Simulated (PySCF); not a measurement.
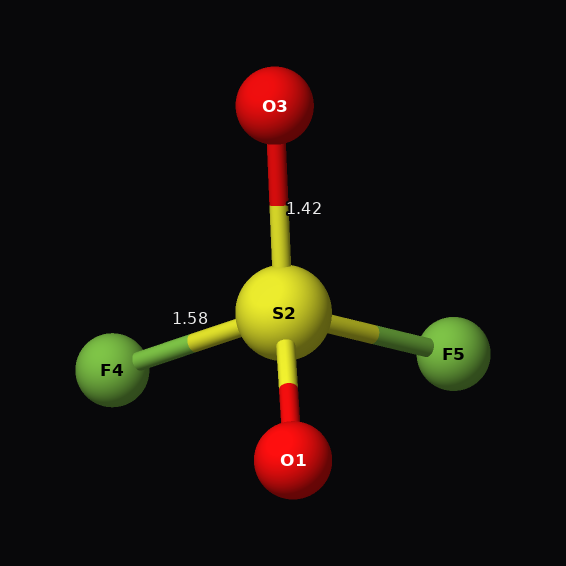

Bond lengths are marked in Å; every bond is drawn as one stick. The computed structure is the end point of a PBE0-D3(BJ)/def2-SVP optimisation. No frequency run is at hand to confirm it as a minimum.

Assign a bond order to each marked bond.

Answer. S2–O3 double; S2–F4 single.

Give the structure as SMILES.

Answer. O=S(=O)(F)F

Run time: the PBE0-D3(BJ)/def2-SVP geometry optimisation behind this (5 atoms in its input) took 9.6 s on one thread of Arm Neoverse V2, with a peak memory of 0.32 GiB. The host was shared with other jobs, which can slow a run.
